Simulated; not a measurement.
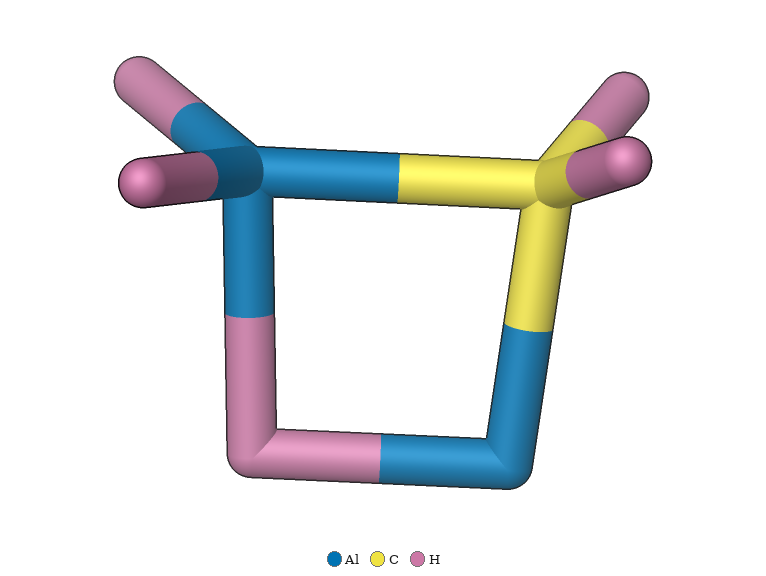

The species is neutral and a spin doublet. Computed geometry: PBE0-D4/def2-TZVP optimisation. No frequency run is at hand to confirm it as a minimum. Properties computed with UKS PBE0-D4/def2-TZVPP.

> What is the ⟨S²⟩ of the determinant?

0.756.

> Estimate the dispersion correction.

−12.0 kJ/mol.

> Give the HOMO energy (Kohn–Sham orbital) at this level.

−6.20 eV.

Run time: the PBE0-D4/def2-TZVPP run behind this (8 atoms in its input) took 4.6 s (wall time) on 2 threads of Arm Neoverse V2. The host was shared with other jobs. The program was a development build.
